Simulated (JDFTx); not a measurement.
Wannier calculation of MoSe

- system: MoSe (2 atoms in the cell)
- method: Kohn-Sham DFT of a periodic cell, PBEsol with D3(BJ), DFT+U, SPMS-PBE-1.0, no spin polarisation (JDFTx 1.7.0 (patched build))

The structure was built on a prototype by a generator; it need not be a known phase. The run did not end well.

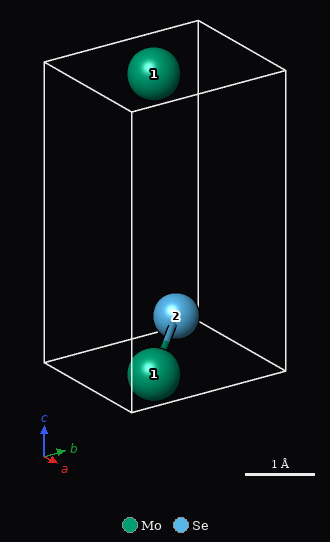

Figure 1. The structure (ball-and-stick view of the cell of the calculation, seen slightly off an axis; atoms are numbered from 1 in the order of the input). An atom can appear more than once, as a periodic image. Near neighbours in the periodic cell (some may lie outside the picture): Mo has 3 Se at 2.10 Å; Se has 3 Mo at 2.10 Å.

## The input
```
lattice Hexagonal 6.7290423913 8.4781143599
coords-type Lattice
ion Mo     0.6666666700     0.3333333300     0.0254445500 1
ion Se     0.3333333300     0.6666666700     0.1184304700 1

ion-species pseudo/Mo.upf
ion-species pseudo/Se.upf
elec-cutoff 50 400
elec-ex-corr gga-PBEsol
van-der-waals D3BJ
kpoint-folding 4 4 3
elec-smearing Fermi 0.0018374661
elec-n-bands 37
add-U Mo d 0.227846
forces-output-coords Cartesian

wannier-initial-state run.$VAR
wannier-dump-name wannier.$VAR
wannier localizationMeasure FiniteDifference addAtomicOrbitals yes ignorePtillGroup 12 projectionThresholds 0.1 0.9 saveWfnsRealSpace no
wannier-minimize nIterations 1000 energyDiffThreshold 1e-6
```

Launch command:
```bash
wannier -c 1 -i wannier.in -o wannier.out
```

## What the program printed
```
*************** JDFTx 1.7.0 (patched build) ***************

Input parsed successfully to the following command list (including defaults):
[... the input with its defaults ...]

---------- Setting up symmetries ----------

Found 24 point-group symmetries of the bravais lattice
Found 6 space-group symmetries with basis
Applied RMS atom displacement 3.88501e-08 bohrs to make symmetries exact.

---------- Initializing the Grid ----------
R =
[      6.72904     -3.36452            0  ]
[            0      5.82752            0  ]
[            0            0      8.47811  ]
unit cell volume = 332.458
G =
[   0.933741   0.539096         -0  ]
[          0    1.07819          0  ]
[          0         -0   0.741106  ]
Minimum fftbox size, Smin = [  64  64  80  ]
Chosen fftbox size, S = [  64  64  80  ]

---------- Initializing tighter grid for wavefunction operations ----------
R =
[      6.72904     -3.36452            0  ]
[            0      5.82752            0  ]
[            0            0      8.47811  ]
unit cell volume = 332.458
G =
[   0.933741   0.539096         -0  ]
[          0    1.07819          0  ]
[          0         -0   0.741106  ]
Minimum fftbox size, Smin = [  44  44  56  ]
Chosen fftbox size, S = [  48  48  56  ]

---------- Exchange Correlation functional ----------
Initalized PBEsol GGA exchange.
Initalized PBEsol GGA correlation.

---------- Setting up pseudopotentials ----------
Width of ionic core gaussian charges (only for fluid interactions / plotting) set to 0

Reading pseudopotential file 'pseudo/Mo.upf':
  'Mo' pseudopotential, 'PBE' functional
  Generated using ONCVPSP code by D. R. Hamann
  14 valence electrons, 4 orbitals, 6 projectors, 1001 radial grid points, with lMax = 2
    4S    l: 0   occupation:  2.0   eigenvalue: -2.364714
    4P    l: 1   occupation:  6.0   eigenvalue: -1.414320
    4D    l: 2   occupation:  5.0   eigenvalue: -0.137921
    5S    l: 0   occupation:  1.0   eigenvalue: -0.150182
  Core radius for overlap checks: 2.44 bohrs.

Reading pseudopotential file 'pseudo/Se.upf':
  'Se' pseudopotential, 'PBE' functional
  Generated using ONCVPSP code by D. R. Hamann
  16 valence electrons, 3 orbitals, 6 projectors, 1001 radial grid points, with lMax = 2
    3D    l: 2   occupation: 10.0   eigenvalue: -1.952304
    4S    l: 0   occupation:  2.0   eigenvalue: -0.635300
    4P    l: 1   occupation:  4.0   eigenvalue: -0.239292
  Core radius for overlap checks: 2.04 bohrs.

Initialized 2 species with 2 total atoms.

Folded 1 k-points by 4x4x3 to 48 k-points.

---------- Setting up k-points, bands, fillings ----------
Adding inversion symmetry to k-mesh for non-inversion-symmetric unit cell.
Reduced to 9 k-points under symmetry.
Computing the number of bands and number of electrons
Reading initial fillings from 'run.fillings'.
nElectrons:  30.000000   nBands: 37   nStates: 9

----- Setting up reduced wavefunction bases (one per k-point) -----
average nbasis = 5616.688 , ideal nbasis = 5614.168

Initializing DFT-D3(BJ) calculator:
	Parameters set for gga-PBEsol functional
	s6:  1.000  s8:  2.949
	a1:  0.447  a2:  6.174
	Per-atom parameters loaded for:
	Mo:  sqrtQ[a0]:  6.195  Rcov[a0]:  2.343  CN: [ 0.00 1.94 11.06 ]
	Se:  sqrtQ[a0]:  4.870  Rcov[a0]:  2.079  CN: [ 0.00 0.99 1.98 ]

---------- Setting up ewald sum ----------
Optimum gaussian width for ewald sums = 2.462165 bohr.
Real space sum over 1521 unit cells with max indices [  6  6  4  ]
Reciprocal space sum over 2535 terms with max indices [  6  6  7  ]

Computing DFT-D3 correction:
# coordination-number Mo 4.602
# coordination-number Se 3.452
# diagonal-C6 Mo 502.01
# diagonal-C6 Se 210.52
EvdW_6 =   -0.011205
EvdW_8 =   -0.022797

---------- Allocating electronic variables ----------
Reading eigenvalues from 'run.eigenvals'.
Initializing wave functions:  reading from 'run.wfns'

----- Initializing Supercell corresponding to k-point mesh -----
Lattice vector linear combinations in supercell:
[   4   0   0  ]
[   0   4   0  ]
[   0   0   3  ]
Supercell lattice vectors:
[  26.9162  -13.4581  0  ]
[  0  23.3101  0  ]
[  0  0  25.4343  ]

---------- Initializing Wannier Function solver ----------

Adding atomic orbitals as trial orbitals (ignoring semicore orbitals):
  Added 6 orbitals each for 1 Mo atoms.
  Added 9 orbitals each for 1 Se atoms.
  Ignored 1 semicore bands overall.
  Ignored 3 outer-p bands overall.

---------- Initializing supercell grid for Wannier functions ----------
Setting up finite difference formula on k-mesh ... found a 8 neighbour formula.
nbasis = 7849 for k = [   0.000   0.000   0.000  ]

Computing initial overlaps ... done.
WannierMinimize: Iter:   0  Omega:  8.333640853927929e+01  |grad|_K:  4.104e+00
WannierMinimize: Iter:   1  Omega:  7.818736117773061e+01  |grad|_K:  5.392e+00  alpha:  1.000e+00  linmin:  3.140e-01
WannierMinimize: Iter:   2  Omega:  7.337141046850020e+01  |grad|_K:  2.591e+00  alpha:  1.000e+00  linmin: -6.272e-01
WannierMinimize: Iter:   3  Omega:  7.067412790413682e+01  |grad|_K:  2.234e+00  alpha:  1.000e+00  linmin: -3.871e-01
WannierMinimize: Iter:   4  Omega:  6.847428632551902e+01  |grad|_K:  2.144e+00  alpha:  1.000e+00  linmin: -3.591e-02
WannierMinimize: Iter:   5  Omega:  6.826685568206564e+01  |grad|_K:  3.102e+00  alpha:  1.000e+00  linmin:  3.996e-01
WannierMinimize: Iter:   6  Omega:  6.721309181152293e+01  |grad|_K:  7.530e-01  alpha:  1.000e+00  linmin: -4.389e-01
WannierMinimize: Iter:   7  Omega:  6.706991659995902e+01  |grad|_K:  5.302e-01  alpha:  1.000e+00  linmin: -6.592e-01
WannierMinimize: Iter:   8  Omega:  6.688476973886357e+01  |grad|_K:  5.754e-01  alpha:  1.000e+00  linmin: -3.038e-01
WannierMinimize: Iter:   9  Omega:  6.666848519837832e+01  |grad|_K:  8.018e-01  alpha:  1.000e+00  linmin: -1.858e-01
[... 133 further cycles ...]
WannierMinimize: Iter: 143  Omega:  6.128611264987489e+01  |grad|_K:  1.698e+00  alpha:  6.268e-03  linmin: -3.520e-02
WannierMinimize: Iter: 144  Omega:  6.128595485602898e+01  |grad|_K:  3.097e+00  alpha:  9.075e-03  linmin: -1.705e-02
WannierMinimize: Iter: 145  Omega:  6.128592106988118e+01  |grad|_K:  3.824e+00  alpha:  4.823e-03  linmin: -1.531e-02
WannierMinimize: Iter: 146  Omega:  6.128584658789463e+01  |grad|_K:  4.735e+00  alpha:  7.150e-03  linmin: -1.272e-02
WannierMinimize: Iter: 147  Omega:  6.128570125772416e+01  |grad|_K:  2.265e+01  alpha:  1.949e-03  linmin: -1.868e-03
WannierMinimize: Iter: 148  Omega:  6.128569938587626e+01  |grad|_K:  2.474e+01  alpha:  1.606e-03  linmin: -2.289e-03
WannierMinimize: Iter: 149  Omega:  6.128569683307487e+01  |grad|_K:  2.559e+01  alpha:  1.855e-03  linmin: -2.683e-03
WannierMinimize: Iter: 150  Omega:  6.128561319975266e+01  |grad|_K:  1.435e+02  alpha:  3.413e-01  linmin:  2.241e-05
WannierMinimize: Iter: 151  Omega:  6.128550734610061e+01  |grad|_K:  3.571e+01  alpha:  4.117e-01  linmin:  5.048e-06
WannierMinimize: Iter: 152  Omega:  6.128550734610061e+01  |grad|_K:  3.571e+01
WannierMinimize: Ended unconverged: the gradient foretells a decrease by 6.4e+02. (Stopping)

Optimum spread:
	Omega:  6.128550734610081e+01
	OmegaI: 4.803667921712792e+01

Centers in lattice coords:
	[ 0.66028 0.32056 -0.016939 ] spread: 8.02001 bohr^2
	[ 0.653809 0.307617 0.0495684 ] spread: 5.28649 bohr^2
	[ 0.695499 0.390999 -0.0173186 ] spread: 6.34965 bohr^2
	[ 0.633 0.266 0.0272719 ] spread: 5.6052 bohr^2
	[ 0.649868 0.299737 -0.0130933 ] spread: 5.53607 bohr^2
	[ 0.69904 0.39808 0.0641181 ] spread: 5.2425 bohr^2
	[ 0.25703 0.514004 0.0288672 ] spread: 4.55445 bohr^2
	[ 0.42644 0.852872 0.0579258 ] spread: 3.91123 bohr^2
	[ 0.33028 0.660527 0.254953 ] spread: 4.28125 bohr^2
	[ 0.309604 0.619305 0.134847 ] spread: 4.03046 bohr^2
	[ 0.351686 0.703384 0.121482 ] spread: 2.48065 bohr^2
	[ 0.338554 0.677108 0.134483 ] spread: 1.43514 bohr^2
	[ 0.321277 0.642547 0.110273 ] spread: 1.75439 bohr^2
	[ 0.33047 0.660953 0.0960204 ] spread: 1.70773 bohr^2
	[ 0.332348 0.664678 0.117513 ] spread: 1.09028 bohr^2
Dumping 'wannier.mlwfH' ... done. Relative discarded imaginary part: 1.123120e-04
Done!
```

## Outcome

| quantity | value |
| --- | --- |
| outcome | not converged |
| space group (tolerance 0.01 Å) | P3m1 (156) |
| hardware | 1 thread of Arm Neoverse V1, 24 GiB of memory available, shared host |
| wall time | 5.5 s |
| peak memory | 0.09 GiB |

## What went wrong

The run did not converge. Its last values are not results. Further notes kept with the run: WannierMinimize: none of the convergence criteria satisfied. Points of doubt noted for this run: coarse mesh; may be a local minimum.
